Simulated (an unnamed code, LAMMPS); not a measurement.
# Gaps and forces of glassy 59SiO2-41ZnO (mol %) (140 atoms) up the ladder of functionals, part 4 of 4

Wanted: a ladder of functionals for glassy 59SiO2-41ZnO (mol %) (140 atoms) at one geometry.

unnamed code; Kohn-Sham DFT, PBE, PAW (set soft_2), plane waves.

The cell: 32 Si, 22 Zn and 86 O. The quench rate of 50 K/ps is orders of magnitude faster than experiment. The network of bonds at the start is that of the classical potential that made the cell. The Brillouin zone is sampled at Γ only, in a cell whose shortest periodic width is 12 Å.

So far, gap on the k-mesh (eV): step 11 (what the reference run shows) 2.43.

## 12. Distances and neighbours

These statistics describe the geometry on which the runs were made.

Density 3.36 g/cm³, 13.12 Å³ an atom.

g(r), total and by pair (bins of 0.2 Å):

| r (Å) | total | O-O | O-Si | O-Zn | Si-Si | Si-Zn | Zn-Zn |
| --- | --- | --- | --- | --- | --- | --- | --- |
| 1.50 | 1.49 | 0.00 | 5.30 | 0.00 | 0.00 | 0.00 | 0.00 |
| 1.70 | 2.19 | 0.00 | 7.81 | 0.00 | 0.00 | 0.00 | 0.00 |
| 1.90 | 0.89 | 0.00 | 0.00 | 4.59 | 0.00 | 0.00 | 0.00 |
| 2.10 | 0.72 | 0.00 | 0.00 | 3.71 | 0.00 | 0.00 | 0.00 |
| 2.30 | 0.03 | 0.00 | 0.00 | 0.15 | 0.00 | 0.00 | 0.00 |
| 2.50 | 0.87 | 2.22 | 0.00 | 0.06 | 0.00 | 0.00 | 0.93 |
| 2.70 | 1.38 | 3.33 | 0.00 | 0.26 | 0.00 | 0.58 | 1.27 |
| 2.90 | 0.61 | 0.85 | 0.09 | 0.45 | 1.14 | 1.43 | 0.72 |
| 3.10 | 0.90 | 0.93 | 0.11 | 0.48 | 4.30 | 2.15 | 1.87 |
| 3.30 | 1.00 | 0.70 | 0.75 | 0.59 | 0.95 | 4.03 | 3.01 |
| 3.50 | 0.99 | 1.15 | 0.97 | 0.85 | 0.12 | 1.21 | 0.99 |
| 3.70 | 0.93 | 0.70 | 1.43 | 1.10 | 0.11 | 0.22 | 1.09 |
| 3.90 | 1.06 | 0.75 | 1.48 | 1.45 | 0.47 | 0.55 | 0.61 |
| 4.10 | 1.20 | 0.73 | 2.03 | 1.21 | 0.68 | 1.04 | 0.35 |
| 4.30 | 1.19 | 0.68 | 1.59 | 1.89 | 1.07 | 0.68 | 0.50 |
| 4.50 | 0.99 | 0.80 | 1.01 | 1.48 | 1.20 | 0.71 | 0.45 |
| 4.70 | 0.99 | 1.03 | 0.95 | 1.02 | 1.22 | 0.81 | 0.54 |
| 4.90 | 1.01 | 1.31 | 0.63 | 0.83 | 1.19 | 1.33 | 0.76 |
| 5.10 | 1.12 | 1.61 | 0.76 | 0.63 | 0.99 | 1.40 | 0.92 |
| 5.30 | 0.96 | 1.27 | 0.69 | 0.60 | 1.36 | 1.14 | 0.54 |
| 5.50 | 0.90 | 0.93 | 0.67 | 0.84 | 1.70 | 1.23 | 1.08 |
| 5.70 | 1.02 | 1.06 | 0.99 | 0.93 | 0.92 | 1.09 | 1.49 |
| 5.90 | 0.92 | 0.79 | 1.14 | 0.74 | 0.95 | 1.08 | 1.47 |

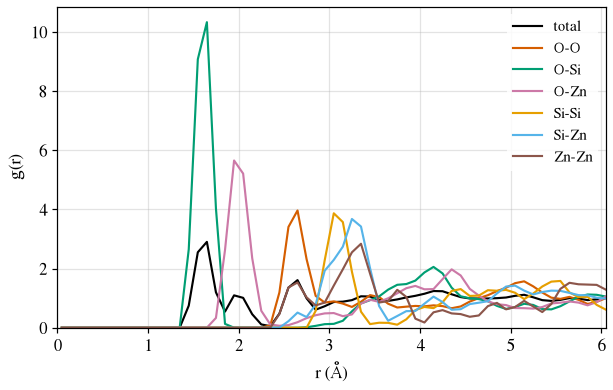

Pair distribution functions, lightly smoothed.

Bonds by pair of elements; cutoffs follow the first minimum of g(r), held within bounds set by covalent radii, and pairs that aren't listed don't count as bonded:

| pair A-B | cutoff (Å) | bonds | mean length (Å) | spread (Å) | shortest (Å) | B about A | A about B |
| --- | --- | --- | --- | --- | --- | --- | --- |
| O-Si | 2.12 | 128 | 1.61 | 0.04 | 1.52 | 1.49 | 4 |
| O-Zn | 2.48 | 88 | 2.01 | 0.084 | 1.89 | 1.02 | 4 |

How many atoms have how many bonded neighbours:

| element | mean | 2 | 3 | 4 |
| --- | --- | --- | --- | --- |
| O | 2.51 | 44 | 40 | 2 |
| Si | 4 | 0 | 0 | 32 |
| Zn | 4 | 0 | 0 | 22 |

Oxygen atoms by the number of network formers (Si, P, Ge, B, Al, As, Ga) bound to them:

| network formers bound to O | O atoms | per cent |
| --- | --- | --- |
| 0 | 1 | 1.2 |
| 1 | 42 | 48.8 |
| 2 | 43 | 50 |

Network units: each former by its oxygen neighbours and how many of them bridge to another former:

| former | O neighbours | bridging O | atoms |
| --- | --- | --- | --- |
| Si | 4 | 1 | 3 |
| Si | 4 | 2 | 9 |
| Si | 4 | 3 | 15 |
| Si | 4 | 4 | 5 |

Rings of the network by King's shortest-path rule, up to 12 atoms, one path for each pair of neighbours; H, halogens, alkali and alkaline-earth atoms are left out, and the last column divides by all other atoms, bonded or not:

| ring size (atoms) | rings | per network atom |
| --- | --- | --- |
| 4 | 10 | 0.071 |
| 6 | 23 | 0.164 |
| 8 | 49 | 0.35 |
| 10 | 43 | 0.307 |
| 12 | 31 | 0.221 |

For some of the pairs, g(r) has its first main peak near 2.6 Å (O-O), 1.6 Å (O-Si), 2.0 Å (O-Zn), 3.1 Å (Si-Si) and 3.2 Å (Si-Zn). Counting bonds as in the table, 51 % of O atoms have 2, all Si atoms have 4 and all Zn atoms have 4 bonded neighbours. Counting bonds to Si alone, not to Zn, 50 % of the oxygens join two of these atoms and 49 % one; 1 % join none. The commonest Si unit has 4 oxygens, 3 of them shared with other formers (15 of 32 atoms). Rings of 8 atoms are the most common (31 % of those counted); sizes run from 4 to 12, where the search stops.

A closer look about O74, which has 4 bonded neighbours where the commonest count for O is 2: 15 atoms, nearest first, numbered in the order of the input, with positions taken from that point.

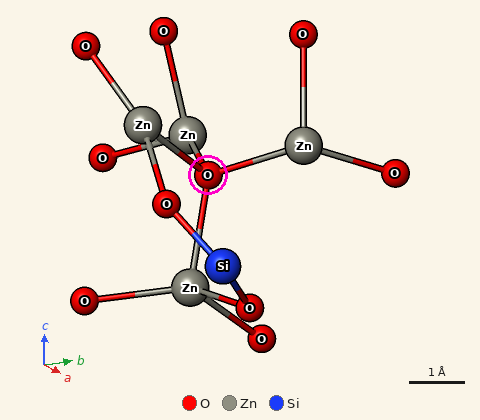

The atoms of the table, within 3.5 Å (arrows a, b, c point along x, y, z); some may hide others; the central atom is ringed.

| atom | x | y | z | distance (Å) | bonds | Löwdin charge (e) | Fx | Fy | Fz (eV/Å) |
| --- | --- | --- | --- | --- | --- | --- | --- | --- | --- |
| O74 | 0.00 | 0.00 | 0.00 | 0.00 | 4 | -1.20 | 0.22 | 0.07 | -0.13 |
| Zn37 | -1.85 | 0.52 | 0.22 | 1.93 | 4 | 1.47 | 1.03 | -0.63 | -0.51 |
| Zn51 | 1.23 | 1.31 | 0.75 | 1.95 | 4 | 1.47 | -0.40 | -0.20 | 0.16 |
| Zn40 | 0.43 | -0.54 | -1.98 | 2.09 | 4 | 1.49 | -0.41 | -0.92 | -0.11 |
| Zn50 | 0.45 | -1.63 | 1.25 | 2.10 | 4 | 1.46 | -0.27 | 0.38 | 0.39 |
| O134 | 2.05 | -1.94 | 0.20 | 2.83 | 3 | -1.02 | -1.59 | -0.84 | 1.17 |
| O83 | 2.46 | -0.36 | -1.85 | 3.09 | 3 | -0.98 | -0.94 | 1.66 | -1.77 |
| O85 | 0.37 | 1.70 | 2.61 | 3.13 | 3 | -1.03 | -1.09 | 0.50 | -0.30 |
| O70 | -2.33 | 0.22 | 2.11 | 3.15 | 3 | -1.02 | -0.25 | 2.06 | -1.01 |
| O55 | -0.38 | -2.30 | -2.26 | 3.25 | 2 | -0.99 | 1.04 | 1.06 | -0.84 |
| O82 | -1.06 | -2.06 | 2.41 | 3.34 | 3 | -1.00 | 1.79 | -0.93 | -0.19 |
| O88 | 0.10 | 1.15 | -3.23 | 3.43 | 3 | -0.85 | 0.29 | -0.99 | 0.78 |
| O60 | 1.47 | 3.11 | 0.09 | 3.44 | 3 | -1.00 | 1.11 | -1.32 | -0.75 |
| O96 | -3.38 | -0.42 | -0.52 | 3.44 | 3 | -1.02 | 0.16 | 1.74 | 1.06 |
| Si9 | 3.11 | -1.29 | -0.78 | 3.45 | 4 | 1.61 | -0.12 | -0.26 | 0.62 |

The column of bonds counts only the pairs O-Si within 2.12 Å, O-Zn within 2.48 Å; other neighbours, such as metal atoms beside each other in a compound, aren't counted, and periodic images can show an atom twice.

## 13. Results

```yaml
free_energy_per_atom: -1016.1564 eV/atom
pressure: 6.061 GPa
r_m_s_force_component: 0.8895 eV/Å
spacing_of_highest_filled_and_lowest_empty_level: 2.432 eV
wall_time_of_the_7_dft_runs: 68 min
```

What this shows: In order of size, the gap is 2.31 eV (LDA), 2.37 eV (PBEsol), 2.43 eV (PBE), 2.94 eV (r2SCAN), 4.17 eV (HSE06), 4.43 eV (B3LYP) and 4.93 eV (PBE0). Among the changes of functional, dispersion, potentials or spin set against this reference, functional B3LYP moves the forces most, by 172 meV/Å r.m.s. (19 %). The gap changes by +1.74 eV with HSE06.

Between filled and empty levels lie 2.43 eV (at Γ alone); a semilocal functional tends to put such gaps too low. In a disordered cell it changes from sample to sample, and tail or defect levels can set it. Counting bonds as in the table, 51 % of O atoms have 2, all Si atoms have 4 and all Zn atoms have 4 bonded neighbours.

Caveats: The geometry was minimised with a classical potential after classical dynamics and isn't relaxed at this level: its force components are 0.89 eV/Å r.m.s. The pressure of 6.1 GPa belongs to a cell and atoms that aren't relaxed at this level.

Measured cost of this study's runs, whether or not they are used above (Zn11Si16O43, 140 atoms), on shared hosts:

| program | run | level | k-mesh | cutoff | hardware | wall time |
| --- | --- | --- | --- | --- | --- | --- |
| unnamed code | SCF and DOS | PBE | 1×1×1 | 420 eV | 4 threads of Arm Neoverse V1 | 70 s |
| unnamed code | SCF and DOS | HSE06 | 1×1×1 | 420 eV | 4 threads of Arm Neoverse V1 | 22 min |
| unnamed code | SCF and DOS | r2SCAN | 1×1×1 | 500 eV | 4 threads of Arm Neoverse V1 | 2.2 min |
| unnamed code | SCF and DOS | LDA | 1×1×1 | 420 eV | 4 threads of Arm Neoverse V1 | 67 s |
| unnamed code | SCF and DOS | PBE0 | 1×1×1 | 420 eV | 4 threads of Arm Neoverse V1 | 22 min |
| unnamed code | SCF and DOS | PBEsol | 1×1×1 | 420 eV | 4 threads of Arm Neoverse V1 | 69 s |
| unnamed code | SCF and DOS | B3LYP | 1×1×1 | 420 eV | 4 threads of Arm Neoverse V1 | 19 min |

[Logs are printed without paths, hosts, clocks, repeated set-up lines and the standing remarks that a program may print on its own settings, such as how far it seeks lower states.]

[Hosts, paths, dates, database ids (printed as entryN), source tags and the programs' standing remarks are cut or masked in the printed files.]
